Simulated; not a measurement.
**Lattice dynamics of NaI (model cell, started as CsCl type)**

Task: relax NaI (model cell, started as CsCl type), then find its harmonic phonons.

Calculated with an electronic-structure code; DFT PBEsol, scalar-relativistic, plane waves, PAW.

The structure was built from a prototype and need not be the compound's stable phase.

### 1. Starting point

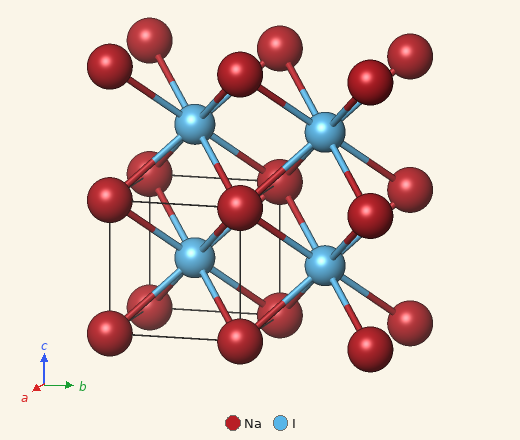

The starting structure, seen slightly off an axis (sodium red, iodine blue). 1×2×2 cells are drawn. Some periodic images of atoms are drawn too.

### 2. Bringing the structure to rest

The cell and atoms are relaxed, since residual forces and stress would shift the frequencies.

input.yaml

```yaml
crystal:
  lattice:
    - [3.86686, 0.0, 0.0]
    - [0.0, 3.86686, 0.0]
    - [0.0, 0.0, 3.86686]
  atoms:
    - { symbol: Na, position: [0.0, 0.0, 0.0] }
    - { symbol: I, position: [0.5, 0.5, 0.5] }
kpoints:
  mp_grid: { grid: [6, 6, 6] }
hamiltonian:
  xc: pbesol
scf:
  occupations: { method: gaussian, width: 0.02 }
output:
  forces: true
  stress: true
  eigenvalues: true
relax:
  adjacent_minimum: "off"
  f_tol: 0.005
  max_steps: 80
  cell: { stress_tol: 0.05 }
```

Command:

```console
$ dft run input.yaml --threads 4 --pin off --max-ram 7168MiB --backend cpu --events-out ev --progress --plain --runs-dir out
```

Numbers of over 12 decimals in the logs are rounded to 6 here.

What it wrote:

```text
Engine: dft, x86_64-unknown-linux-gnu
Pseudopotentials: kind: paw
Pseudopotential: Na, paw, valence charge 9, recommended cutoff 420 eV (normal), Na.paw
Pseudopotential: I, paw, valence charge 17, recommended cutoff 420 eV (normal), I.paw
Functional definition: PBEsol
  exchange = pbesol_x
  correlation = pbesol_c
Crystal: 2 atoms, lattice volume = 57.820 Å³
Basis set: ecut = 420 eV, 1141 PW (Γ), exchange–correlation on 54×54×54 points (8 copies of the dense FFT grid, shifted against one another)
Bands: 17, of which v1, the nominal top of the filled ones, is band 13 counted from 1 (12 counted from 0)
Symmetry: 48 space group operations
Space group: Pm-3m (ITA 221), of the structure as read, at distance tolerance 3.9e-5 Å
k-points: 20 of 216
Non-local potential: Na, projectors of the file, l = 0: 3, l = 1: 2, l = 2: 1
Non-local potential: I, projectors of the file, l = 0: 2, l = 1: 2, l = 2: 2, l = 3: 2
PAW form: soft (Blöchl's): semilocal exchange-correlation on the pseudo side does not see the compensation charge
PAW frozen core: Na, regenerated for the run's functional, and the local potential with it (the file was generated under x = pbe(κ = 0.804, μ = 0.219515), c = pbe(β = 0.066725))
PAW frozen core: I, regenerated for the run's functional, and the local potential with it (the file was generated under x = pbe(κ = 0.804, μ = 0.219515), c = pbe(β = 0.066725))
PAW one-centre angular grid: Na, 110 points (default); XC on 64 Gauss nodes
PAW one-centre angular grid: I, 590 points (default); XC on 64 Gauss nodes
Initial density: superposition of atomic densities (neutral atoms: chi_scale 0, normalization atom), corrected by the library's trained network
Initial wavefunctions: pseudopotential atomic-orbital guess
Functional: x = pbesol(κ = 0.804, μ = 0.123457), c = pbesol(β = 0.046)
SCF iter   1: F=—  HF=-8910.373470 eV  |F-HF|=—  |Δ(HF+E_count)|=         —  Δρ=2.22e-3  dr2=1.47e-3  ethr=1.77e-3  ⟨swp⟩=6.3  Hψ=1859  notcnv=0
preconditioner: auto → Resta (q_TF=auto, 2.388 Å⁻¹)  ε∞=2.7  [insulator: Δε(μ)=2.399 eV  Ē_g=10.751 eV  σ=0.020 eV  W_gap=1.00  n_scr=18 (ndim 8)  ℏωp=13.8 eV  f_vac=0.023  D(μ)=0.00/eV (n_scr^D=0)  ε∞_Penn≈2.7]
SCF iter   2: F=—  HF=-8910.371563 eV  |F-HF|=—  |Δ(HF+E_count)|=   1.91e-3  Δρ=1.18e-3  dr2=8.97e-4  ethr=5.64e-6  ⟨swp⟩=2.0  Hψ=837  notcnv=0
SCF iter   3: F=—  HF=-8910.371417 eV  |F-HF|=—  |Δ(HF+E_count)|=   1.46e-4  Δρ=2.93e-4  dr2=4.34e-5  ethr=3.45e-6  ⟨swp⟩=2.0  Hψ=658  notcnv=0
SCF iter   4: F=—  HF=-8910.371355 eV  |F-HF|=—  |Δ(HF+E_count)|=   6.17e-5  Δρ=1.10e-4  dr2=5.20e-6  ethr=1.67e-7  ⟨swp⟩=2.0  Hψ=580  notcnv=0
SCF iter   5: F=—  HF=-8910.371359 eV  |F-HF|=—  |Δ(HF+E_count)|=   3.88e-6  Δρ=2.82e-5  dr2=6.83e-7  ethr=2.00e-8  ⟨swp⟩=2.1  Hψ=432  notcnv=0
SCF iter   6: F=-8910.371359 eV  HF=-8910.371359 eV  |F-HF|=1.86e-10  |Δ(HF+E_count)|=   1.91e-7  Δρ=3.91e-6  dr2=1.66e-8  ethr=3.85e-10  ⟨swp⟩=4.0  Hψ=1577  notcnv=0
SCF 1 converged in 6 iterations: F = -8910.371359 eV  dr2 = 1.66e-8
  greatest PAW one-centre occupation: 0.999 electrons in one spin orbital (limit 2), on the Na atom at site 0 (counted from 0), in its partial waves of l = 0
relax step   1: F+E_penalty+E_count = -8910.37135938 eV  Δ(F+E_penalty+E_count) = +0.000e0 eV  max|allowed force component| = 2.644e-29 eV/Å  Δτ_max = 0.0000 Å  P = +2.192 GPa  Ω = 57.820 Å³  (6 SCF iters, dr2 threshold 1.00e-7 eV, accepted)
Crystal: 2 atoms, lattice volume = 60.908 Å³
Basis set: ecut = 420 eV, 1213 PW (Γ), exchange–correlation on 54×54×54 points (8 copies of the dense FFT grid, shifted against one another)
Initial density: handed on by an earlier stage of this run
Initial wavefunctions: those handed on with the density
iter 1 solved again at ethr=1.49e-5 eV; its pass at ethr=3.10e-3 eV (dr2=3.86e-3 eV) is discarded
SCF iter   1: F=—  HF=-8910.401997 eV  |F-HF|=—  |Δ(HF+E_count)|=         —  Δρ=1.88e-3  dr2=3.90e-3  ethr=1.49e-5  ⟨swp⟩=2.0  Hψ=2420  notcnv=0
preconditioner: auto → Resta (q_TF=auto, 2.367 Å⁻¹)  ε∞=2.6  [insulator: Δε(μ)=2.393 eV  Ē_g=10.613 eV  σ=0.020 eV  W_gap=1.00  n_scr=18 (ndim 8)  ℏωp=13.5 eV  f_vac=0.032  D(μ)=0.00/eV (n_scr^D=0)  ε∞_Penn≈2.6]
SCF iter   2: F=—  HF=-8910.400354 eV  |F-HF|=—  |Δ(HF+E_count)|=   1.64e-3  Δρ=8.77e-4  dr2=9.14e-4  ethr=1.49e-5  ⟨swp⟩=2.2  Hψ=558  notcnv=0
SCF iter   3: F=—  HF=-8910.399886 eV  |F-HF|=—  |Δ(HF+E_count)|=   4.68e-4  Δρ=2.54e-4  dr2=6.90e-5  ethr=3.52e-6  ⟨swp⟩=2.0  Hψ=489  notcnv=0
SCF iter   4: F=—  HF=-8910.399836 eV  |F-HF|=—  |Δ(HF+E_count)|=   5.00e-5  Δρ=6.20e-5  dr2=2.50e-6  ethr=2.65e-7  ⟨swp⟩=2.3  Hψ=457  notcnv=0
SCF iter   5: F=-8910.399837 eV  HF=-8910.399836 eV  |F-HF|=3.90e-8  |Δ(HF+E_count)|=   4.38e-7  Δρ=7.15e-6  dr2=2.38e-8  ethr=7.69e-10  ⟨swp⟩=4.7  Hψ=1860  notcnv=0
SCF 2 converged in 5 iterations: F = -8910.399837 eV  dr2 = 2.38e-8
relax step   2: F+E_penalty+E_count = -8910.39983651 eV  Δ(F+E_penalty+E_count) = -2.848e-2 eV  max|allowed force component| = 8.480e-30 eV/Å  Δτ_max = 0.0000 Å  P = +0.857 GPa  Ω = 60.908 Å³  energy of the carried Pulay correction = -2.906e-4 eV  (5 SCF iters, dr2 threshold 2.00e-7 eV, accepted)
Crystal: 2 atoms, lattice volume = 63.069 Å³
Basis set: ecut = 420 eV, 1237 PW (Γ), exchange–correlation on 54×54×54 points (8 copies of the dense FFT grid, shifted against one another)
iter 1 solved again at ethr=7.29e-6 eV; its pass at ethr=3.10e-3 eV (dr2=1.90e-3 eV) is discarded
SCF iter   1: F=—  HF=-8910.407144 eV  |F-HF|=—  |Δ(HF+E_count)|=         —  Δρ=1.27e-3  dr2=1.91e-3  ethr=7.29e-6  ⟨swp⟩=2.0  Hψ=2398  notcnv=0
preconditioner: auto → Resta (q_TF=auto, 2.354 Å⁻¹)  ε∞=2.6  [insulator: Δε(μ)=2.320 eV  Ē_g=10.473 eV  σ=0.020 eV  W_gap=1.00  n_scr=18 (ndim 8)  ℏωp=13.2 eV  f_vac=0.044  D(μ)=0.00/eV (n_scr^D=0)  ε∞_Penn≈2.6]
SCF iter   2: F=—  HF=-8910.406342 eV  |F-HF|=—  |Δ(HF+E_count)|=   8.02e-4  Δρ=5.84e-4  dr2=4.44e-4  ethr=7.29e-6  ⟨swp⟩=2.0  Hψ=552  notcnv=0
SCF iter   3: F=—  HF=-8910.406114 eV  |F-HF|=—  |Δ(HF+E_count)|=   2.28e-4  Δρ=1.71e-4  dr2=3.27e-5  ethr=1.71e-6  ⟨swp⟩=2.0  Hψ=474  notcnv=0
SCF iter   4: F=—  HF=-8910.406091 eV  |F-HF|=—  |Δ(HF+E_count)|=   2.29e-5  Δρ=4.12e-5  dr2=1.24e-6  ethr=1.26e-7  ⟨swp⟩=2.2  Hψ=478  notcnv=0
SCF iter   5: F=-8910.406091 eV  HF=-8910.406091 eV  |F-HF|=1.19e-8  |Δ(HF+E_count)|=   1.61e-7  Δρ=4.82e-6  dr2=1.07e-8  ethr=7.69e-10  ⟨swp⟩=7.1  Hψ=1683  notcnv=0
SCF 3 converged in 5 iterations: F = -8910.406091 eV  dr2 = 1.07e-8
relax step   3: F+E_penalty+E_count = -8910.40609087 eV  Δ(F+E_penalty+E_count) = -6.254e-3 eV  max|allowed force component| = 3.826e-29 eV/Å  Δτ_max = 0.0000 Å  P = +0.123 GPa  Ω = 63.069 Å³  energy of the carried Pulay correction = -4.851e-4 eV  (5 SCF iters, dr2 threshold 2.00e-7 eV, accepted)
[...]
relax step   4: F+E_penalty+E_count = -8910.40621183 eV  Δ(F+E_penalty+E_count) = -1.210e-4 eV  max|allowed force component| = 1.104e-29 eV/Å  Δτ_max = 0.0000 Å  P = +0.004 GPa  Ω = 63.462 Å³  energy of the carried Pulay correction = -5.197e-4 eV  (5 SCF iters, dr2 threshold 3.79e-8 eV, accepted)
Initial wavefunctions: pseudopotential atomic-orbital guess (no wavefunctions were taken with the density)
iter 1 solved again at ethr=3.34e-6 eV; its pass at ethr=3.10e-3 eV (dr2=8.69e-4 eV) is discarded
SCF iter   1: F=—  HF=-8910.397934 eV  |F-HF|=—  |Δ(HF+E_count)|=         —  Δρ=1.02e-3  dr2=2.82e-5  ethr=3.34e-6  ⟨swp⟩=2.0  Hψ=2662  notcnv=0
preconditioner: auto → Resta (q_TF=auto, 2.351 Å⁻¹)  ε∞=2.6  [insulator: Δε(μ)=2.285 eV  Ē_g=10.432 eV  σ=0.020 eV  W_gap=1.00  n_scr=18 (ndim 8)  ℏωp=13.2 eV  f_vac=0.044  D(μ)=0.00/eV (n_scr^D=0)  ε∞_Penn≈2.6]
SCF iter   2: F=—  HF=-8910.404825 eV  |F-HF|=—  |Δ(HF+E_count)|=   6.89e-3  Δρ=5.15e-4  dr2=4.67e-6  ethr=1.08e-7  ⟨swp⟩=2.0  Hψ=574  notcnv=0
SCF iter   3: F=—  HF=-8910.406314 eV  |F-HF|=—  |Δ(HF+E_count)|=   1.49e-3  Δρ=2.24e-4  dr2=1.72e-6  ethr=1.80e-8  ⟨swp⟩=2.0  Hψ=493  notcnv=0
SCF iter   4: F=—  HF=-8910.406630 eV  |F-HF|=—  |Δ(HF+E_count)|=   3.16e-4  Δρ=1.29e-5  dr2=5.98e-8  ethr=6.61e-9  ⟨swp⟩=2.0  Hψ=480  notcnv=0
SCF iter   5: F=—  HF=-8910.406631 eV  |F-HF|=—  |Δ(HF+E_count)|=   7.36e-7  Δρ=2.85e-6  dr2=7.93e-9  ethr=2.30e-10  ⟨swp⟩=3.0  Hψ=587  notcnv=0
SCF iter   6: F=—  HF=-8910.406631 eV  |F-HF|=—  |Δ(HF+E_count)|=   9.30e-9  Δρ=8.11e-7  dr2=7.63e-10  ethr=3.05e-11  ⟨swp⟩=2.0  Hψ=477  notcnv=0
SCF iter   7: F=—  HF=-8910.406631 eV  |F-HF|=—  |Δ(HF+E_count)|=  8.00e-11  Δρ=3.23e-7  dr2=1.87e-10  ethr=2.94e-12  ⟨swp⟩=2.0  Hψ=457  notcnv=0
SCF iter   8: F=-8910.406631 eV  HF=-8910.406631 eV  |F-HF|=1.82e-12  |Δ(HF+E_count)|=  1.64e-11  Δρ=5.21e-8  dr2=4.58e-12  ethr=1.00e-12  ⟨swp⟩=5.2  Hψ=1630  notcnv=0
SCF 5 converged in 8 iterations: F = -8910.406631 eV  dr2 = 4.58e-12
relax step   5: F+E_penalty+E_count = -8910.40663096 eV  Δ(F+E_penalty+E_count) = -4.191e-4 eV  max|allowed force component| = 7.379e-30 eV/Å  Δτ_max = 0.0000 Å  P = +0.000 GPa  Ω = 63.462 Å³  stress off target by 3.60e-4 GPa  SCF on the basis re-selected at this cell (its energy is not comparable with the rows above)  (8 SCF iters)
basis re-selected at this cell: Δ(F+E_penalty+E_count) = -4.191e-4 eV, ΔP = -0.004 GPa vs the last step (what re-selecting the basis moved, of the pressure what is left beyond the Pulay correction that the steps carried, after the strain that the cell walked since its last selection, with what the two solves' SCF thresholds leave and, on support functions, any second-order correction that the steps lacked; it is no m [...]
SCF converged after 8 iterations
Free energy (F): -8910.406631 eV
Harris-Foulkes:  -8910.406631 eV  (|F-HF|=1.82e-12)
Internal energy: -8910.406631 eV  (E = F + TS)
E sigma→0 (E₀):  -8910.406631 eV
Fermi energy:    5.690562 eV
--- Per-component energies (eV) ---
  E_band       = -596.205235
  E_kinetic    = 310.498072
  E_local      = -3210.314130  (includes V_loc(G=0)·N_el)
  E_nonlocal   = 27.254797
  E_hartree    = 1455.879122
  E_xc         = -165.804146
  E_vxc        = -178.411901  (∫ρ·V_xc dr)
  E_paw        = -4990.529290  (= ΣΔE_a)
  E_vpaw       = -456.990326  (= ΣTr[D̂ρ^β])
  E_aug_tail   = -0.000007  (compensation charges beyond the density's cutoff)
  E_ewald      = -2337.857884
  E_core_change = 0.466836  (= ΣΔE_core)
  E_smearing   = -0.000000  (= −TS)
  E_closure    = 0.000000  (closes the sum)
  Σ components = -8910.406631   (vs F -8910.406631, Δ=0.00e0)
--- Forces (eV/Å), atoms counted from 1 ---
  atom   1  Na    -0.00000000     0.00000000    -0.00000000
  atom   2  I      0.00000000     0.00000000    -0.00000000
  max |Σ_I F_I| component: 1.47e-29 eV/Å
--- Stress (GPa, compression-positive) ---
        0.000360      -0.000000      -0.000000
        0.000000       0.000360       0.000000
       -0.000000       0.000000       0.000360
  P = ⅓ Tr σ = 0.0004 GPa (0.004 kbar)
--- Band table (eV; the first three rows and the last of 20) ---
  k-point 0: bands = [... 9 lower, -7.4635, 3.8526, 3.8526, 3.8526, 6.8226, 9.9732, 9.9732, 15.9186]
  k-point 1: bands = [... 9 lower, -7.3788, 2.8584, 3.9345, 3.9345, 7.5363, 10.2067, 10.8565, 14.4458]
  k-point 2: bands = [... 9 lower, -7.1965, 1.5676, 4.1100, 4.1100, 8.4962, 10.8716, 11.5698, 13.0244]
  k-point 19: bands = [... 9 lower, -6.4794, 2.2955, 2.2955, 2.2955, 8.5755, 8.5755, 8.5755, 11.2553]
--- Relaxed structure (4 steps of the walk, 4 accepted, 1 SCFs on fresh bases) ---
  F+E_penalty+E_count = -8910.40663096 eV   max|allowed force component| = 7.379e-30 eV/Å   (the final SCF, on the basis selected at the relaxed cell)
  cell:  # Å, volume = 63.4620 Å³
    - [3.988761, 0, 0]
    - [0, 3.988761, 0]
    - [0, 0, 3.988761]
  atoms:
    - { symbol: Na, position: [0, 0, 0] }
    - { symbol: I, position: [0.5, 0.5, 0.5] }
```

It took 2 s on 4 threads of Intel Xeon Platinum 8375C at 2.90GHz (Ice Lake), shared host; peak memory 0.42 GiB.

The steps of the relaxation:

| step | energy less that of the first step (eV) | largest force component (eV/Å) | pressure (GPa) | volume (Å³) |
| --- | --- | --- | --- | --- |
| 1 | 0.0000 | 0.0000 | 2.19 | 57.82 |
| 2 | -0.0285 | 0.0000 | 0.86 | 60.91 |
| 3 | -0.0347 | 0.0000 | 0.12 | 63.07 |
| 4 | -0.0349 | 0.0000 | 0.00 | 63.46 |
| 5* | -0.0353 | 0.0000 | 0.00 | 63.46 |

Relaxation steps marked * repeat the geometry before them on a plane-wave basis chosen anew for their cell, so energy and pressure can jump there.

The run keeps the 48 symmetry operations that it works with, so distortions that break them were not tested.

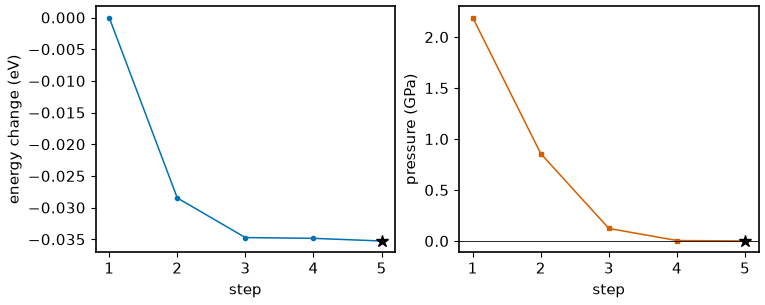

Energy and pressure along the relaxation. Stars mark steps on a basis chosen anew.

| conventional cell, symmetrised | before | after | change |
| --- | --- | --- | --- |
| a (Å) | 3.867 | 3.989 | +3.2 % |
| b (Å) | 3.867 | 3.989 | +3.2 % |
| c (Å) | 3.867 | 3.989 | +3.2 % |
| volume (Å³/atom) | 28.91 | 31.73 | +9.8 % |

The relaxed structure:

```xyz
2
Lattice="3.9888 0.0000 0.0000 0.0000 3.9888 0.0000 0.0000 0.0000 3.9888" Properties=species:S:1:pos:R:3 pbc="T T T"
Na    0.0000    0.0000    0.0000
I     1.9944    1.9944    1.9944
```

Numbers from this step:

```
pressure           : 3.60e-4 GPa
gap on the k-mesh  : 2.264 eV
volume per atom    : 31.73 Å³
direct gap on mesh : 2.660 eV
```

In this step the volume went from 28.91 to 31.73 Å³/atom.

### 3. Relaxation

The relaxation is repeated from its end on the same settings, as a check that it has come to rest.

Edit input.yaml of step 2 so:

```diff
@@ -2,5 +2,5 @@
   lattice:
-    - [3.86686, 0.0, 0.0]
-    - [0.0, 3.86686, 0.0]
-    - [0.0, 0.0, 3.86686]
+    - [3.9887609471, 0.0, 0.0]
+    - [0.0, 3.9887609471, 0.0]
+    - [0.0, 0.0, 3.9887609471]
   atoms:
```

What it wrote:

```text
[...]
Crystal: 2 atoms, lattice volume = 63.462 Å³
Basis set: ecut = 420 eV, 1237 PW (Γ), exchange–correlation on 54×54×54 points (8 copies of the dense FFT grid, shifted against one another)
Bands: 17, of which v1, the nominal top of the filled ones, is band 13 counted from 1 (12 counted from 0)
Symmetry: 48 space group operations
[...]
k-points: 20 of 216
[...]
k-point 19: bands = [... 9 lower, -6.4794, 2.2955, 2.2955, 2.2955, 8.5755, 8.5755, 8.5755, 11.2553]
--- Relaxed structure (1 steps of the walk, 1 accepted, 1 SCFs on fresh bases) ---
[...]
cell:  # Å, volume = 63.4620 Å³
    - [3.9887609471, 0.0, 0.0]
    - [0.0, 3.9887609471, 0.0]
    - [0.0, 0.0, 3.9887609471]
  atoms:
    - { symbol: Na, position: [0.0, 0.0, 0.0] }
    - { symbol: I, position: [0.5, 0.5, 0.5] }
[key lines of the parts left out:]
SCF converged after 6 iterations
Free energy (F): -8910.406631 eV
Fermi energy:    5.690561 eV
P = ⅓ Tr σ = 0.0004 GPa (0.004 kbar)
```

Elapsed: 0.97 s, on 4 threads; peak memory 0.4 GiB; 2.8 s of CPU time.

Little changed from the start: no atom moved by 0.005 Å and no cell edge by 0.1 %.

This step gave:

| Property | Result |
| --- | --- |
| pressure | 3.61e-4 GPa |

In this step the volume went from 31.73 to 31.73 Å³/atom.

### 4. Tight relaxation

Phonons need a cell at rest on their own settings, so the relaxation is repeated with tight tolerances on forces and stress, using the mesh and the filling of the phonon run that follows.

input.yaml, the sections that differ from step 3:

```yaml
kpoints:
  mp_grid: { grid: [8, 8, 8] }
scf:
  occupations: { method: fixed }
output:
  forces: true
  stress: true
  eigenvalues: true
  write_density: true
  write_potential: true
  elf: true
  volumetric_format: npy
relax:
  adjacent_minimum: "off"
  f_tol: 0.001
  max_steps: 60
  cell: { stress_tol: 0.01 }
# crystal, hamiltonian: as in step 3
```

What it wrote:

```text
[...]
Crystal: 2 atoms, lattice volume = 63.462 Å³
Basis set: ecut = 420 eV, 1237 PW (Γ), exchange–correlation on 54×54×54 points (8 copies of the dense FFT grid, shifted against one another)
Bands: 17, of which v1, the nominal top of the filled ones, is band 13 counted from 1 (12 counted from 0)
Symmetry: 48 space group operations
[...]
k-points: 35 of 512
[...]
k-point 2: bands = [... 9 lower, -7.2844, 2.1575, 4.0292, 4.0292, 8.0361, 10.5010, 11.5186, 13.6604]
  k-point 34: bands = [... 9 lower, -6.4716, 2.3017, 2.3017, 2.3017, 8.5848, 8.5848, 8.5848, 11.2703]
--- Relaxed structure (3 steps of the walk, 3 accepted, 1 SCFs on fresh bases) ---
[...]
cell:  # Å, volume = 63.3924 Å³
    - [3.987301, 0, 0]
    - [0, 3.987301, 0]
    - [0, 0, 3.987301]
  atoms:
    - { symbol: Na, position: [0, 0, 0] }
    - { symbol: I, position: [0.5, 0.5, 0.5] }
[key lines of the parts left out:]
SCF converged after 8 iterations
Free energy (F): -8910.408548 eV
Fermi energy:    4.568361 eV
P = ⅓ Tr σ = 0.0004 GPa (0.004 kbar)
```

Elapsed: 2.3 s, on 4 threads; peak memory 0.44 GiB.

Little changed from the start: no atom moved by 0.005 Å and no cell edge by 0.1 %.

Numbers from this step:

| Item | Value |
| --- | --- |
| pressure | 3.87e-4 GPa |
| gap on the k-mesh | 2.267 eV |
| volume per atom | 31.70 Å³ |

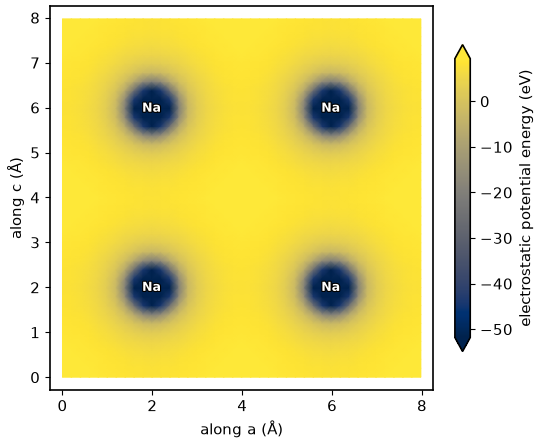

Electrostatic potential energy in the ac plane at fractional y = 0.000, with atoms of Na within 0.2 Å of it. With pseudopotentials it is smooth inside the atoms' cores, unlike the true potential. The map starts off the cell's origin, so that atoms lie inside it.

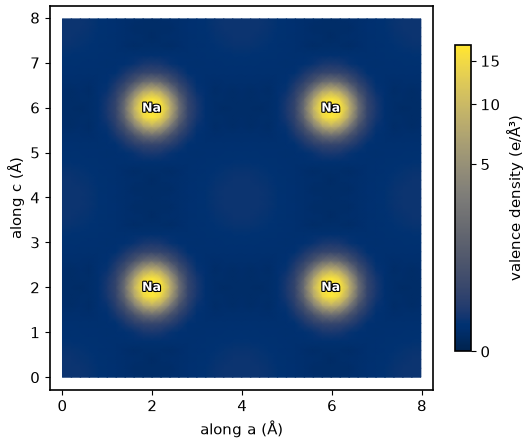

Valence density in the ac plane at fractional y = 0.000, with atoms of Na within 0.2 Å of it. It is the smooth field of the valence electrons, not physical close to the nuclei. The map starts off the cell's origin, so that atoms lie inside it. The colour scale is stretched toward low values.

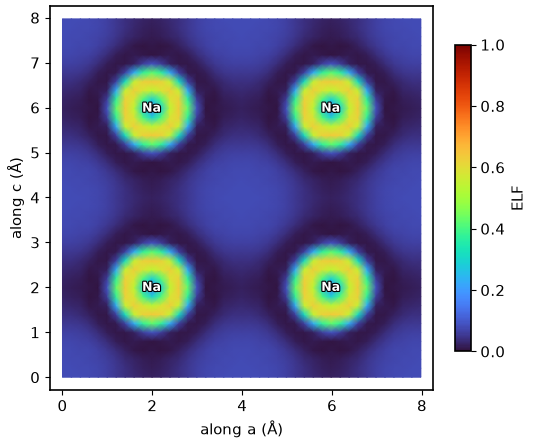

ELF in the ac plane at fractional y = 0.000, with atoms of Na within 0.2 Å of it. It is the smooth field of the valence electrons, not physical close to the nuclei. The map starts off the cell's origin, so that atoms lie inside it.

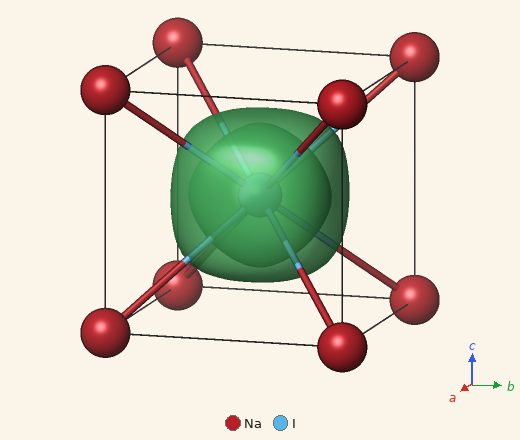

Surface of ELF = 0.71.

The forces vanish by symmetry and the pressure is 0.000 GPa, within the tolerances set. The cell now holds 31.70 Å³/atom.

[end of part 1 of 2]

[Logs are printed without paths, hosts, clocks, repeated set-up lines and the standing remarks that a program may print on its own settings, such as how far it seeks lower states.]

[Hosts, paths, dates, database ids (printed as entryN), source tags and the programs' standing remarks are cut or masked in the printed files.]
